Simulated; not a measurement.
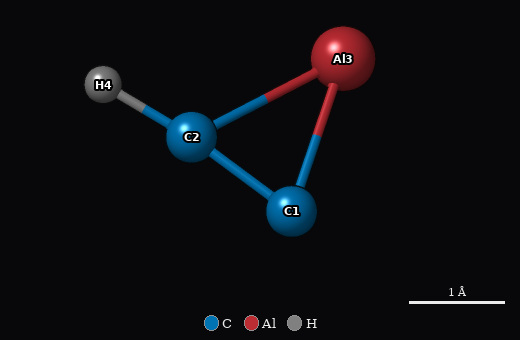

This is the input geometry for a relaxation of C$_{2}$HAl. Style: ball-and-stick. Shown at a tilt.

The run was meant to prepare an end point of a later path (hydrogen shift) calculation, from a guessed geometry; whether the relaxed structure still is that end point isn't judged here.

Method: RKS PBE-D4/def2-SVPD.

Input
```yaml
crystal:
  periodic: [false, false, false]
  atoms:
    - { symbol: C, position_ang: [1.06498, -0.45646, 0.8883] }
    - { symbol: C, position_ang: [-0.17269, -0.46971, 1.37142] }
    - { symbol: Al, position_ang: [-0.1769, 0.18371, -0.44854] }
    - { symbol: H, position_ang: [-1.13927, -0.52432, 1.87227] }
basis:
  gaussian: { orbitals: def2-SVPD }
hamiltonian:
  xc: pbe
  dispersion: d4
relax:
  f_tol: 0.02
  max_steps: 50
output:
  orbitals: {}
```

Launched with:
```bash
dft run input.yaml --threads 1 --pin off --max-ram 2048MiB --backend cpu --events-out ev --progress --plain --runs-dir out
```

**Where does the relaxation end?**

The atom that moves furthest after the best rigid fit is Al3 (1.23 Å). Largest moves by element: Al 1.23 Å, C 1.10 Å, H 0.87 Å. Some distances before and after: C2–Al3 1.934 → 3.225 Å, C1–C2 1.329 → 1.239 Å, C1–Al3 1.934 → 1.986 Å, C2–H4 1.090 → 1.083 Å. Bonds break: C2–Al3 (1.93 → 3.22 Å). Among the angles between lasting bonds that change: C2–C1–Al3 69.9° → 180.0°, C1–C2–H4 173.5° → 180.0°. After 11 geometry steps the energy has fallen by 1.374 eV. Largest force component: 4.8 eV/Å at the start, 0.0033 eV/Å at the end.

The structure at the end:

```xyz
4

C     0.0432   -0.2109    0.5721
C    -0.4254   -0.5439    1.6695
Al    0.7933    0.3232   -1.1872
H    -0.8350   -0.8352    2.6290
```

After the run, drawn alike:

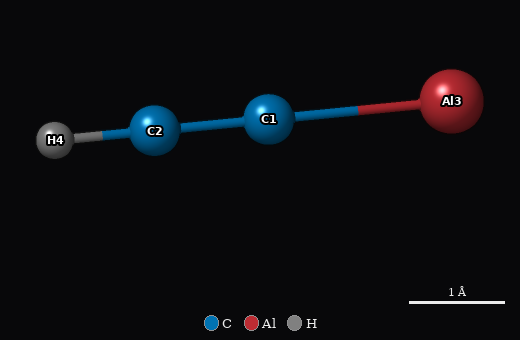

The PBE-D4/def2-SVPD relaxation behind this (4 atoms in its input) took 22 s of wall time on one thread (processor not recorded). The program was a development build.
